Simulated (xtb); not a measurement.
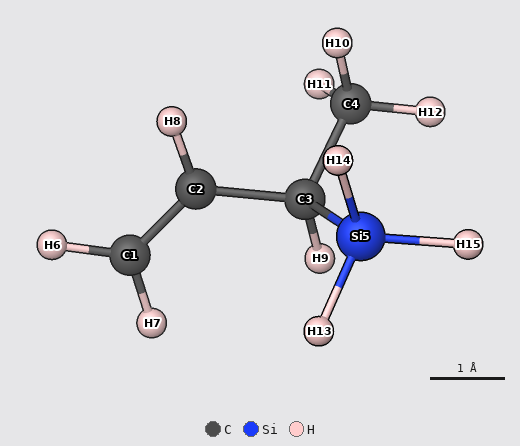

Fig. 1: The input geometry (ball-and-stick view, seen at a tilt; atoms are numbered from 1 in the order of the input). Bond lengths as drawn: C–C 1.32 to 1.53 Å, C–H 1.08 to 1.09 Å, C–Si 1.92 Å and H–Si 1.46 Å.

# Energy and gradient calculation of C4H10Si

System: C4H10Si.
Method: GFN-FF (xtb 6.7.1).

The geometry comes from this level: GFN2-xTB.

**The input (input.xyz)**
```
15

C     -1.40019     1.66651     0.73704
C     -1.03857     0.58556     0.06881
C      0.20169    -0.20119     0.31956
C     -0.09342    -1.70064     0.32152
Si     1.50699     0.25011    -1.00953
H     -2.29884     2.21178     0.50356
H     -0.80699     2.05317     1.55011
H     -1.65661     0.22089    -0.74234
H      0.59923     0.07743     1.30088
H     -0.49396    -2.01631    -0.64008
H     -0.82513    -1.94626     1.09089
H      0.81197    -2.27146     0.51714
H      1.81022     1.67701    -0.90926
H      0.97222    -0.05788    -2.33729
H      2.71138    -0.54872    -0.77101
```

Hardware: 1 thread of AMD EPYC (Zen 5), 450 GiB of memory available, shared host.

Run as:
```bash
xtb input.xyz --grad --gff -P 1 > run.log
```

**Output**
```
* xtb version 6.7.1
   ID    Z sym.   atoms
    1    6 C      1-4
    2   14 Si     5
    3    1 H      6-15

           -------------------------------------------------
          |                Calculation Setup                |
           -------------------------------------------------

          program call               : xtb input.xyz --grad --gff -P 1
          coordinate file            : input.xyz
          omp threads                :                     1

          ==================== Thresholds ====================
          CN  :   150.00000
          rep :   500.00000
          disp:  2500.00000
          HB1 :   250.00000
          HB2 :   450.00000

          Pauling EN used:
          Z : 1  EN :  2.20
          Z : 6  EN :  2.55
          Z :14  EN :  1.90
          electric field strengths (au): 0.000

           -------------------------------------------------
          |           Force Field Initialization            |
           -------------------------------------------------

          distances ...
          ----------------------------------------
          generating topology and atomic info file ...
          pair mat ...
          computing topology distances matrix with Floyd-Warshall algo ...
          making topology EEQ charges ...
          #fragments for EEQ constrain: 1
          ----------------------------------------
          generating topology and atomic info file ...
          pair mat ...
          computing topology distances matrix with Floyd-Warshall algo ...
          making topology EEQ charges ...
          #fragments for EEQ constrain: 1
          rings ...
          # BATM   110
          # H in HB   6

  atom   neighbors  erfCN metchar sp-hybrid imet pi  qest     coordinates
    1  C       3    2.79   0.00         2    0    1  -0.060   -2.645976    3.149247    1.392804
    2  C       3    2.82   0.00         2    0    1  -0.042   -1.962613    1.106548    0.130032
    3  C       4    3.48   0.00         3    0    0  -0.032    0.381139   -0.380194    0.603881
    4  C       4    3.50   0.00         3    0    0  -0.057   -0.176538   -3.213744    0.607585
    5  Si      4    3.49   0.06         3    0    0   0.039    2.847798    0.472639   -1.907735
    6  H       1    0.97   0.00         0    0    0   0.027   -4.344178    4.179658    0.951590
    7  H       1    0.97   0.00         0    0    0   0.027   -1.524990    3.879929    2.929283
    8  H       1    0.97   0.00         0    0    0   0.026   -3.130539    0.417422   -1.402819
    9  H       1    0.97   0.00         0    0    0   0.020    1.132381    0.146321    2.458307
   10  H       1    0.97   0.00         0    0    0   0.022   -0.933449   -3.810274   -1.209576
   11  H       1    0.97   0.00         0    0    0   0.022   -1.559270   -3.677898    2.061483
   12  H       1    0.97   0.00         0    0    0   0.022    1.534401   -4.292437    0.977253
   13  H       1    0.96   0.01         0    0    0  -0.004    3.420820    3.169090   -1.718252
   14  H       1    0.96   0.01         0    0    0  -0.004    1.837230   -0.109377   -4.416838
   15  H       1    0.96   0.01         0    0    0  -0.004    5.123766   -1.036931   -1.456998

          #atoms :   15
          #bonds :   14
          #angl  :   24
          #tors  :   30
          #nmol  :   1
          #optfrag :   1
           -------------------------------------------------
          |                   G F N - F F                   |
          |          A general generic force-field          |
          |                  Version 1.0.3                  |
           -------------------------------------------------
          Number of HB bonds (bound hydrogen)     54
          Number of HB bonds (unbound hydrogen)   54
          Number of XB bonds                      0

 E+G (total)                   0 d,  0 h,  0 min,  0.000 sec
 distance/D3 list               ...        0 min,  0.000 sec (  0.755%)
 non bonded repulsion           ...        0 min,  0.000 sec ( 15.539%)
 dCN                            ...        0 min,  0.000 sec (  4.018%)
 EEQ energy and q               ...        0 min,  0.000 sec (  8.773%)
 D3                             ...        0 min,  0.000 sec ( 11.210%)
 EEQ gradient                   ...        0 min,  0.000 sec (  2.433%)
 bonds                          ...        0 min,  0.000 sec (  8.196%)
 bend and torsion               ...        0 min,  0.000 sec ( 14.482%)
 bonded ATM                     ...        0 min,  0.000 sec (  8.711%)
 HB/XB (incl list setup)        ...        0 min,  0.000 sec ( 19.734%)

         :::::::::::::::::::::::::::::::::::::::::::::::::::::
         ::                     SUMMARY                     ::
         :::::::::::::::::::::::::::::::::::::::::::::::::::::
         :: total energy              -2.112172389867 Eh    ::
         :: gradient norm              0.018203934054 Eh/a0 ::
         ::.................................................::
         :: bond energy               -2.230482506023 Eh    ::
         :: angle energy               0.018136187569 Eh    ::
         :: torsion energy             0.000771902221 Eh    ::
         :: repulsion energy           0.111663003765 Eh    ::
         :: electrostat energy        -0.004275757820 Eh    ::
         :: dispersion energy         -0.008016499619 Eh    ::
         :: HB energy                 -0.000000043228 Eh    ::
         :: XB energy                  0.000000000000 Eh    ::
         :: bonded atm energy          0.000031323268 Eh    ::
         :: external energy            0.000000000000 Eh    ::
         :: add. restraining           0.000000000000 Eh    ::
         :: total charge              -0.000000000000 e     ::
         :::::::::::::::::::::::::::::::::::::::::::::::::::::

           -------------------------------------------------
          |                Property Printout                |
           -------------------------------------------------

molecular dipole:
                 x           y           z       tot (Debye)
 q only:        0.046      -0.044      -0.013       0.165

           -------------------------------------------------
          | TOTAL ENERGY               -2.112172389867 Eh   |
          | GRADIENT NORM               0.018203934054 Eh/α |
           -------------------------------------------------
########################################################################
[WARNING] Runtime exception occurred
-1- gfnff_setup: Could not read topology file.
########################################################################

------------------------------------------------------------------------
------------------------------------------------------------------------
 total:
 *  cpu-time:     0 d,  0 h,  0 min,  0.003 sec
 * ratio c/w:     0.999 speedup
 SCF:
 *  cpu-time:     0 d,  0 h,  0 min,  0.000 sec
 * ratio c/w:     0.996 speedup
```

**Standard error**
```
normal termination of xtb
```

**Results in brief**

| quantity | value |
| --- | --- |
| outcome | converged |
| total energy | −2.112172 hartree |
| dispersion energy | −0.008016 hartree |
| largest force | 0.589 eV/Å |
| dipole moment | 0.17 D |
| peak memory | 0.068 GiB |
